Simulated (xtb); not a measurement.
## Frequency calculation of Sn₂H₆O₇ (part 2 of 2)

Continued. System: Sn₂H₆O₇ ([(OH)3Sn]2O). Method: GFN2-xTB (xtb 6.7.1). The geometry was optimised with GFN2-xTB.

Geometry of the input (Å):
```
Sn 1.1546  -0.9769  0.6256
O  1.9770  -0.2174  -0.8915
O  0.4659  -2.6497  0.1966
O  2.3645  -1.0570  2.0356
O  -0.1848  0.2685  1.0959
Sn -1.2135  1.0631  -0.2739
O  -1.5793  -0.3578  -1.4579
O  -2.7919  1.6758  0.4952
O  -0.3013  2.4115  -1.1715
H  2.8466  -0.5676  -1.0951
H  -0.2946  -2.6180  -0.3927
H  2.0355  -0.6656  2.8494
H  -2.3159  -0.2055  -2.0533
H  -2.7619  1.7210  1.4548
H  0.5991  2.1756  -1.4172
```

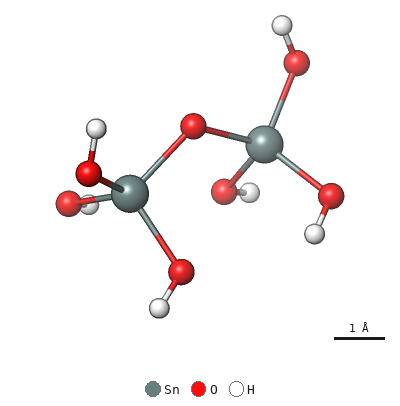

Figure 1. The structure as given in the input (ball-and-stick view, seen at a tilt). Sticks mark near contacts.

### The program's output, continued
```
 ---------------------------------------------------------------------------
     1  50 Sn   3.245 --     3 O    0.941     2 O    0.900     4 O    0.894
                             5 O    0.720
     2   8 O    2.163 --     1 Sn   0.900    10 H    0.870     3 O    0.153
                             4 O    0.137     5 O    0.107
     3   8 O    2.207 --     1 Sn   0.941    11 H    0.858     2 O    0.153
                             4 O    0.136     5 O    0.135
     4   8 O    2.156 --     1 Sn   0.894    12 H    0.862     2 O    0.137
                             3 O    0.136     5 O    0.128
     5   8 O    2.187 --     6 Sn   0.720     1 Sn   0.720     9 O    0.135
                             3 O    0.135     4 O    0.128     8 O    0.128
                             7 O    0.107     2 O    0.107
     6  50 Sn   3.245 --     9 O    0.941     7 O    0.900     8 O    0.894
                             5 O    0.720
     7   8 O    2.163 --     6 Sn   0.900    13 H    0.870     9 O    0.153
                             8 O    0.137     5 O    0.107
     8   8 O    2.156 --     6 Sn   0.894    14 H    0.862     7 O    0.137
                             9 O    0.136     5 O    0.128
     9   8 O    2.207 --     6 Sn   0.941    15 H    0.858     7 O    0.153
                             8 O    0.136     5 O    0.135
    10   1 H    0.887 --     2 O    0.870
    11   1 H    0.876 --     3 O    0.858
    12   1 H    0.877 --     4 O    0.862
    13   1 H    0.887 --     7 O    0.870
    14   1 H    0.877 --     8 O    0.862
    15   1 H    0.876 --     9 O    0.858
 ---------------------------------------------------------------------------

Topologies differ in total number of bonds
Writing topology from bond orders to xtbtopo.mol

molecular dipole:
                 x           y           z       tot (Debye)
 q only:        0.053      -0.078      -0.321
   full:        0.016      -0.025      -0.103       0.273
molecular quadrupole (traceless):
                xx          xy          yy          xz          yz          zz
 q only:        2.110       4.779      -8.041      -2.068       4.594       5.931
  q+dip:       -0.209      13.428     -11.911      -5.913       8.938      12.120
   full:        3.298       6.366     -12.869      -3.005       7.130       9.571

           -------------------------------------------------
          |               Frequency Printout                |
           -------------------------------------------------
 projected vibrational frequencies (cm⁻¹)
eigval :       -0.00    -0.00    -0.00     0.00     0.00     0.00
eigval :       31.51    36.58    57.75    87.03   100.36   117.27
eigval :      122.35   138.48   139.74   143.37   156.73   161.83
eigval :      174.00   180.12   196.75   199.24   250.38   291.84
eigval :      334.15   393.43   461.31   503.38   543.97   544.59
eigval :      571.34   574.72   575.58   837.75   839.85   851.25
eigval :      856.40   881.65   894.06  3545.09  3546.76  3568.13
eigval :     3572.47  3601.89  3603.75
 reduced masses (amu)
   1: 70.58   2: 80.75   3: 58.37   4: 82.29   5: 57.30   6: 49.95   7: 15.42   8: 17.63
   9: 38.39  10: 20.02  11: 15.77  12: 34.40  13: 28.27  14: 21.06  15: 20.75  16: 26.98
  17: 32.01  18: 17.89  19: 21.09  20: 44.33  21: 24.82  22: 11.15  23: 10.77  24:  8.28
  25:  4.85  26: 21.64  27: 17.86  28: 29.93  29: 29.44  30: 31.74  31: 27.88  32: 33.30
  33: 33.06  34:  2.56  35:  2.67  36:  2.91  37:  3.17  38:  2.76  39:  3.10  40:  1.88
  41:  1.87  42:  1.88  43:  1.88  44:  1.87  45:  1.88
 IR intensities (km·mol⁻¹)
   1:  0.00   2:  0.00   3:  0.00   4:  0.00   5:  0.00   6:  0.01   7:  1.59   8:  1.55
   9:  0.79  10: 12.79  11: 13.36  12:  6.46  13:  5.51  14:  3.24  15: 38.52  16:  3.48
  17: 47.23  18:  3.82  19: 25.31  20: 15.76  21: 13.89  22: 24.10  23:284.37  24:231.00
  25:288.01  26: 51.91  27: 22.51  28:107.46  29: 85.99  30: 49.52  31:543.87  32:202.38
  33:311.19  34: 67.32  35:138.74  36:178.15  37:  9.60  38:574.00  39:  0.16  40:103.62
  41: 33.91  42:  3.44  43:142.31  44: 75.71  45: 23.15
 Raman intensities (Ä⁴*amu⁻¹)
   1:  0.00   2:  0.00   3:  0.00   4:  0.00   5:  0.00   6:  0.00   7:  0.00   8:  0.00
   9:  0.00  10:  0.00  11:  0.00  12:  0.00  13:  0.00  14:  0.00  15:  0.00  16:  0.00
  17:  0.00  18:  0.00  19:  0.00  20:  0.00  21:  0.00  22:  0.00  23:  0.00  24:  0.00
  25:  0.00  26:  0.00  27:  0.00  28:  0.00  29:  0.00  30:  0.00  31:  0.00  32:  0.00
  33:  0.00  34:  0.00  35:  0.00  36:  0.00  37:  0.00  38:  0.00  39:  0.00  40:  0.00
Molecule has the following symmetry elements: (C2)
It seems to be the C2 point group
  41:  0.00  42:  0.00  43:  0.00  44:  0.00  45:  0.00
 output can be read by thermo (or use thermo option).
 writing <g98.out> molden fake output.
 recommended (thermochemical) frequency scaling factor: 1.0
           -------------------------------------------------
          |             Thermodynamic Functions             |
           -------------------------------------------------

c2  symmetry found (for desy threshold:  0.10E+00) used in thermo

          ...................................................
          :                      SETUP                      :
          :.................................................:
          :  # frequencies                          39      :
          :  # imaginary freq.                       0      :
          :  linear?                             false      :
          :  only rotor calc.                    false      :
          :  symmetry                               c2      :
          :  rotational number                       2      :
          :  scaling factor                  1.0000000      :
          :  rotor cutoff                   50.0000000 cm⁻¹ :
          :  imag. cutoff                  -20.0000000 cm⁻¹ :
          :.................................................:

    mode    ω/cm⁻¹     T·S(HO)/kcal·mol⁻¹    T·S(FR)/kcal·mol⁻¹   T·S(vib)
   ------------------------------------------------------------------------
       1     31.51    -1.70908 ( 13.62%)    -1.19321 ( 86.38%)    -1.26346
       2     36.58    -1.62082 ( 22.27%)    -1.14900 ( 77.73%)    -1.25406
       3     57.75    -1.35145 ( 64.02%)    -1.01380 ( 35.98%)    -1.22995
       4     87.03    -1.11080 ( 90.18%)    -0.89229 (  9.82%)    -1.08934
       5    100.36    -1.02782 ( 94.20%)    -0.85010 (  5.80%)    -1.01751
       6    117.27    -0.93767 ( 96.80%)    -0.80399 (  3.20%)    -0.93339
       7    122.35    -0.91320 ( 97.29%)    -0.79141 (  2.71%)    -0.90990
       8    138.48    -0.84221 ( 98.33%)    -0.75473 (  1.67%)    -0.84074
       9    139.74    -0.83704 ( 98.39%)    -0.75205 (  1.61%)    -0.83567
      10    143.37    -0.82243 ( 98.54%)    -0.74446 (  1.46%)    -0.82129
      11    156.73    -0.77188 ( 98.97%)    -0.71806 (  1.03%)    -0.77133
      12    161.83    -0.75382 ( 99.10%)    -0.70858 (  0.90%)    -0.75341
      13    174.00    -0.71311 ( 99.32%)    -0.68709 (  0.68%)    -0.71293
      14    180.12    -0.69384 ( 99.41%)    -0.67686 (  0.59%)    -0.69374
      15    196.75    -0.64497 ( 99.58%)    -0.65069 (  0.42%)    -0.64499
      16    199.24    -0.63807 ( 99.60%)    -0.64697 (  0.40%)    -0.63810
      17    250.38    -0.51518 ( 99.84%)    -0.57930 (  0.16%)    -0.51528
      18    291.84    -0.43627 ( 99.91%)    -0.53390 (  0.09%)    -0.43635
   ------------------------------------------------------------------------

   temp. (K)  partition function   enthalpy   heat capacity  entropy
                                   cal/mol     cal/K/mol   cal/K/mol   J/K/mol
 298.15  VIB  0.876E+07             9022.869     46.432     58.751
         ROT  0.872E+06              888.752      2.981     30.165
         INT  0.765E+13             9911.622     49.413     88.916
         TR   0.648E+28             1481.254      4.968     43.479
         TOT                       11392.8754    54.3811   132.3949   553.9402

       T/K    H(0)-H(T)+PV         H(T)/Eh          T*S/Eh         G(T)/Eh
   ------------------------------------------------------------------------
    298.15    0.181557E-01    0.949000E-01    0.629051E-01    0.319949E-01
   ------------------------------------------------------------------------

         :::::::::::::::::::::::::::::::::::::::::::::::::::::
         ::                  THERMODYNAMIC                  ::
         :::::::::::::::::::::::::::::::::::::::::::::::::::::
         :: total free energy         -35.712633518788 Eh   ::
         ::.................................................::
         :: total energy              -35.744628388165 Eh   ::
         :: zero point energy           0.076744253811 Eh   ::
         :: G(RRHO) w/o ZPVE           -0.044749384435 Eh   ::
         :: G(RRHO) contrib.            0.031994869377 Eh   ::
         :::::::::::::::::::::::::::::::::::::::::::::::::::::

           -------------------------------------------------
          | TOTAL ENERGY              -35.744628388165 Eh   |
          | TOTAL ENTHALPY            -35.649728431674 Eh   |
          | TOTAL FREE ENERGY         -35.712633518788 Eh   |
          | GRADIENT NORM               0.000034705922 Eh/α |
          | HOMO-LUMO GAP               5.433640652056 eV   |
           -------------------------------------------------

------------------------------------------------------------------------
------------------------------------------------------------------------
 total:
 *  cpu-time:     0 d,  0 h,  0 min,  3.254 sec
 * ratio c/w:     0.468 speedup
 SCF:
 *  cpu-time:     0 d,  0 h,  0 min,  0.040 sec
 * ratio c/w:     0.326 speedup
 analytical hessian:
 *  cpu-time:     0 d,  0 h,  0 min,  3.176 sec
 * ratio c/w:     0.469 speedup
```

### File vibspectrum
```
$vibrational spectrum
#  mode     symmetry     wave number   IR intensity    selection rules
#                         cm**(-1)      (km*mol⁻¹)        IR
     1                      -0.00         0.00000          -
     2                      -0.00         0.00000          -
     3                      -0.00         0.00000          -
     4                       0.00         0.00000          -
     5                       0.00         0.00000          -
     6                       0.00         0.00000          -
     7        a             31.51         1.58563         YES
     8        a             36.58         1.55038         YES
     9        a             57.75         0.79074         YES
    10        a             87.03        12.78791         YES
    11        a            100.36        13.35824         YES
    12        a            117.27         6.45603         YES
    13        a            122.35         5.50518         YES
    14        a            138.48         3.24444         YES
    15        a            139.74        38.52406         YES
    16        a            143.37         3.47521         YES
    17        a            156.73        47.22509         YES
    18        a            161.83         3.82180         YES
    19        a            174.00        25.31391         YES
    20        a            180.12        15.75912         YES
    21        a            196.75        13.88989         YES
    22        a            199.24        24.09671         YES
    23        a            250.38       284.37494         YES
    24        a            291.84       230.99796         YES
    25        a            334.15       288.00577         YES
    26        a            393.43        51.91313         YES
    27        a            461.31        22.50696         YES
    28        a            503.38       107.45798         YES
    29        a            543.97        85.99496         YES
    30        a            544.59        49.51664         YES
    31        a            571.34       543.86746         YES
    32        a            574.72       202.37656         YES
    33        a            575.58       311.18817         YES
    34        a            837.75        67.31996         YES
    35        a            839.85       138.73596         YES
    36        a            851.25       178.15372         YES
    37        a            856.40         9.59856         YES
    38        a            881.65       574.00454         YES
    39        a            894.06         0.15903         YES
    40        a           3545.09       103.62250         YES
    41        a           3546.76        33.90515         YES
    42        a           3568.13         3.44052         YES
    43        a           3572.47       142.31109         YES
    44        a           3601.89        75.70899         YES
    45        a           3603.75        23.15283         YES
$end
```

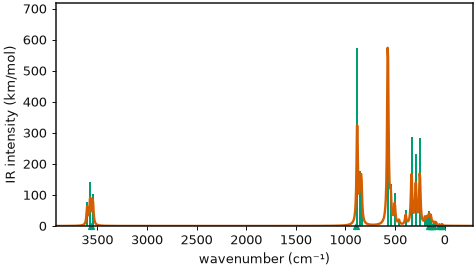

Figure 2. Harmonic infrared spectrum, unscaled: sticks (degenerate modes added up, dark ones marked on the axis) with a Lorentzian envelope of 16 cm⁻¹ full width, scaled to the tallest stick. 39 modes from 32 to 3604 cm⁻¹, none imaginary. The strongest line is at 882 cm⁻¹ (574 km/mol).

### Results in brief

| quantity | value |
| --- | --- |
| outcome | converged |
| electrons treated | 56 |
| total energy | −35.744628 hartree |
| dispersion energy | −0.012519 hartree |
| basis functions | 54 |
| HOMO | −12.98 eV |
| LUMO | −7.55 eV |
| zero-point energy | 0.076744 hartree |
| dipole moment | 0.27 D |
| wavenumbers, lowest and highest | 32 and 3604 cm⁻¹ |
| hardware | 1 thread of Intel Xeon @ 2.50GHz (Skylake/Cascade Lake), 189 GiB of memory available, shared host |
| wall time | 7.2 s (CPU time 3.3 s; the host was busy) |
| peak memory | 0.073 GiB |

### Remarks

Settings noted for this run: method = gfn2-xtb; task = frequencies; x = {"hess_scc_accuracy": 0.3}; geo = {"prev": "A"}.
